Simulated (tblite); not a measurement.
# Frequency calculation of MoN₄H₆

- system: MoN₄H₆ (MoN(NH2)3), SMILES [N]#[Mo]([NH2])([NH2])[NH2]
- method: GFN1-xTB, R-SCC (tblite 0.8.0)

The geometry was optimised with GFN1-xTB.

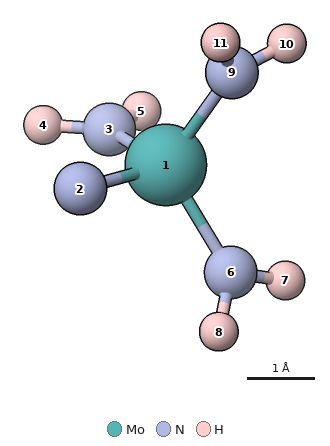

The structure as given in the input (ball-and-stick view, seen at a tilt; atoms are numbered from 1 in the order of the input). Sticks mark near contacts. Bond lengths as drawn: H–N 1.01 Å and Mo–N 1.72 to 1.89 Å.

### Input file (calc.py)
```python
# GFN1-xTB harmonic vibrations
import json
import numpy as np
from tblite.interface import Calculator
from tblite.interface import symbols_to_numbers
from ase.data import atomic_masses

symbols = list(map(str, np.loadtxt("start.xyz", skiprows=2, usecols=0, dtype=str, ndmin=1)))
numbers = np.array(symbols_to_numbers(symbols))
positions = np.loadtxt("start.xyz", skiprows=2, usecols=(1, 2, 3), ndmin=2) / 0.5291772

xtb = Calculator("GFN1-xTB", numbers, positions, charge=0, uhf=0)
xtb.set("verbosity", 0)
xtb.set("accuracy", 0.01)
result = xtb.singlepoint()
h = 0.005  # bohr
n = positions.size
H, D = np.zeros((n, n)), np.zeros((n, 3))
for a in range(n):
    g, d = [], []
    for sign in (1, -1):
        x = positions.ravel().copy()
        x[a] += sign * h
        xtb.update(x.reshape(-1, 3))
        y = xtb.singlepoint()
        g.append(y.get('gradient').ravel())
        d.append(y.get('dipole'))
    H[a], D[a] = (g[0] - g[1]) / (2 * h), (d[0] - d[1]) / (2 * h)
mass = np.repeat(atomic_masses[numbers], 3)
H = (H + H.T) / 2 / np.sqrt(np.outer(mass, mass))
# project out translations and rotations
com = positions - atomic_masses[numbers] @ positions / atomic_masses[numbers].sum()
T = [np.tile(v, len(numbers)) for v in np.eye(3)] + [np.cross(com, v).ravel() for v in np.eye(3)]
U, sv, _ = np.linalg.svd((np.array(T) * np.sqrt(mass)).T)
Q = U[:, (sv > 1e-3 * sv.max()).sum():]
w, V = np.linalg.eigh(Q.T @ H @ Q)
freq = np.sign(w) * np.sqrt(np.abs(w)) * 5140.487
inten = (((Q @ V).T / np.sqrt(mass)) @ D) ** 2
inten = inten.sum(axis=1) * 974.88
print(f"E = {result.get('energy'):.8f} Eh, max gradient {np.abs(result.get('gradient')).max():.2e} Eh/bohr")
print("mode   frequency/cm^-1   IR/(km/mol)")
for i, (v, s) in enumerate(zip(freq, inten), 1):
    print(f"{i:4d} {v:14.2f} {s:14.3f}")
zpe = freq[freq > 0].sum() / 2 / 219474.63
print(f"imaginary modes: {(freq < -10).sum()}, zero-point energy {zpe:.6f} Eh = {zpe * 2625.4996:.4f} kJ/mol")
out = {k: np.asarray(result.get(k)).tolist() for k in ("energy", "gradient", "charges", "dipole", "orbital-energies", "orbital-occupations")}
out.update(symbols=symbols, positions=(positions * 0.529177210903).tolist(), frequencies=freq.tolist(), intensities=inten.tolist(), zpe=zpe)
json.dump(out, open("results.json", "w"))
```

### File start.xyz
```
11
start geometry
Mo     0.001531     0.002967     0.347943
N      0.008101     0.017456     2.069053
N      1.818794    -0.029886    -0.157466
H      2.631848    -0.037053     0.438675
H      2.151450    -0.043837    -1.111594
N     -0.885458     1.588379    -0.160700
H     -1.052910     1.873767    -1.115540
H     -1.277687     2.302100     0.433651
N     -0.934877    -1.562246    -0.133813
H     -1.111428    -1.859342    -1.083430
H     -1.349364    -2.252305     0.473222
```

Hardware: 1 thread of Intel Xeon @ 2.50GHz (Skylake/Cascade Lake), 189 GiB of memory available, shared host.

Run as:
```bash
python calc.py
```

### What the program printed
```
E = -18.12584899 Eh, max gradient 1.54e-05 Eh/bohr
mode   frequency/cm^-1   IR/(km/mol)
   1         150.62          0.269
   2         150.67          0.267
   3         183.53         26.375
   4         229.03         21.773
   5         229.09         21.814
   6         256.08          0.000
   7         369.93         12.601
   8         370.11         12.542
   9         532.09         15.970
  10         532.10         16.063
  11         560.21        320.957
  12         570.81          0.009
  13         591.78        718.216
  14         591.83        718.175
  15         602.36          5.419
  16         644.72         35.063
  17         644.77         35.026
  18        1109.28          6.434
  19        1526.07         16.808
  20        1530.84         76.851
  21        1530.89         76.815
  22        3445.82          6.165
  23        3445.85          6.159
  24        3447.16          0.507
  25        3514.17          0.838
  26        3514.42          4.716
  27        3514.50          4.638
imaginary modes: 0, zero-point energy 0.076976 Eh = 202.1015 kJ/mol
```

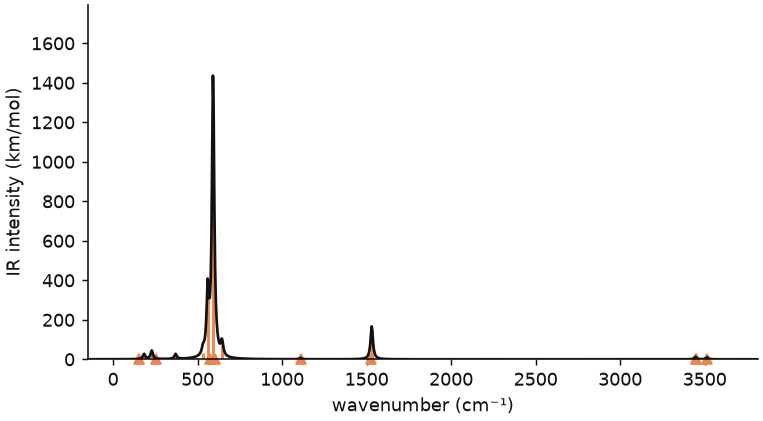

Harmonic infrared spectrum, unscaled: sticks (degenerate modes added up, dark ones marked on the axis) with a Lorentzian envelope of 16 cm⁻¹ full width, scaled to the tallest stick. 27 modes from 151 to 3515 cm⁻¹, none imaginary. The strongest line is at 592 cm⁻¹ (1436 km/mol).

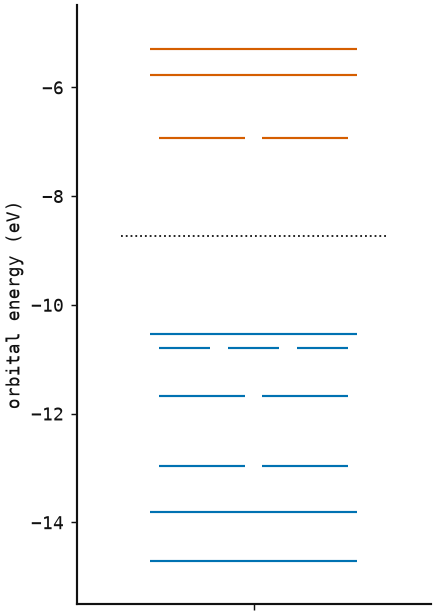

Orbital energies near the frontier; the dotted line parts filled from empty levels, and levels within 0.02 eV of each other stand side by side. Highest filled −10.54 eV, lowest empty −6.93 eV, 3.61 eV apart.

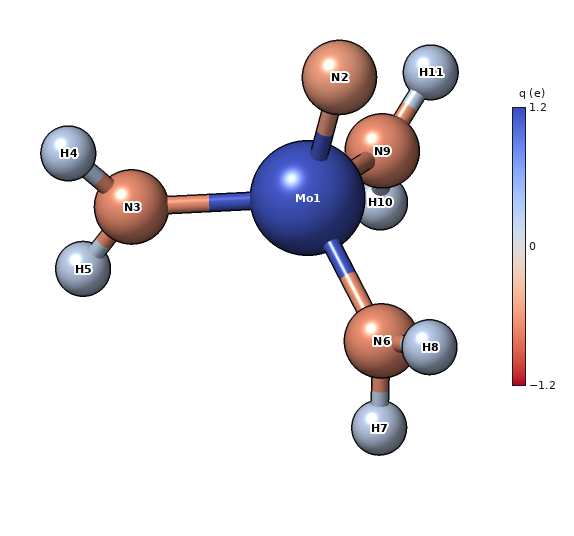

Mulliken charges, as the colour of each atom (ball-and-stick view, seen at a tilt; atoms are numbered from 1 in the order of the input). By element: Mo +1.12, N −0.63 to −0.54 and H +0.21 to +0.23 e.

### Summary

- outcome: converged
- total energy: −18.125849 hartree
- basis functions: 37
- largest force: 0.001 eV/Å
- HOMO: −10.54 eV
- LUMO: −6.93 eV
- zero-point energy: 0.076976 hartree
- dipole moment: 8.27 D
- wavenumbers, lowest and highest: 151 and 3515 cm⁻¹
- wall time: 1.7 s
- peak memory: 0.069 GiB
